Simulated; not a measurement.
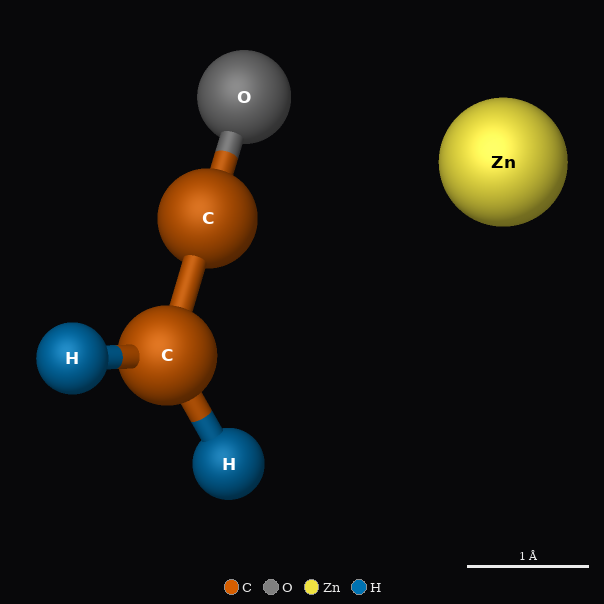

The picture shows the input geometry.

Input file:

```yaml
crystal:
  periodic: [false, false, false]
  atoms:
    - {symbol: C, position_ang: [-0.051887, 0.872533, 0.144133]}
    - {symbol: C, position_ang: [0.742943, 0.059955, -0.501464]}
    - {symbol: O, position_ang: [1.439964, -0.666910, -1.069126]}
    - {symbol: Zn, position_ang: [-1.344075, -2.738967, 0.569424]}
    - {symbol: H, position_ang: [-0.902755, 1.299373, -0.365663]}
    - {symbol: H, position_ang: [0.157809, 1.110116, 1.176496]}
basis:
  gaussian: {orbitals: def2-SVP}
hamiltonian: {xc: {name: revPBE}}
md: {timestep: 1 fs, n_steps: 30, ensemble: nve, temperature: 700, initial_velocities: maxwell_boltzmann, seed: 994}
```

It was started with:

```sh
dft run in.yaml --threads 2 --pin off --events-out ev --progress --plain --max-ram 4352MiB
```

Result (its end):

```
mean field -52557.37085618 eV, -1931.4477542990 hartree, gradient 2.3e-5 eV, S^2 0.000000; 1 other end points of the search recorded, 0 dependent functions left out
the calculation of the forces begins
reference -52557.37090540 eV, -1931.4477561079 hartree; 26, 26 occupied and 57, 57 virtual orbitals, 933 factors
md step    30: t =    30.00 fs  T =   328.9 K  F+E_penalty+E_count = -52557.37085618 eV  E_kin = 0.170058 eV  conserved = -52557.20079797 eV  (32 SCF iters)
Total energy: -52557.37090540 eV, -1931.4477561079 hartree
Atom 0 at    -0.034449     0.892737     0.129960 Å, force    -0.833112     1.049703     0.846511 eV/Å
Atom 1 at     0.744650     0.038442    -0.436407 Å, force    -0.975479     0.955665     0.385940 eV/Å
Atom 2 at     1.341904    -0.729714    -1.036699 Å, force     2.358402    -2.676736    -1.805999 eV/Å
Atom 3 at    -1.322599    -2.726133     0.553398 Å, force    -0.027343    -0.035395     0.017103 eV/Å
Atom 4 at    -0.998470     1.117032    -0.253400 Å, force    -1.304484    -0.002367    -0.875191 eV/Å
Atom 5 at     0.188867     1.472451     0.982672 Å, force     0.782017     0.709131     1.431636 eV/Å
Dipole moment:    -0.104258     0.216992     0.119229 e Å
```

The calculation finished and met its thresholds.

Time and hardware: the calculation behind this (6 atoms in its input) needed 33 s of wall time on 2 threads of Arm Neoverse V2. The host was shared, and the program was a development build.
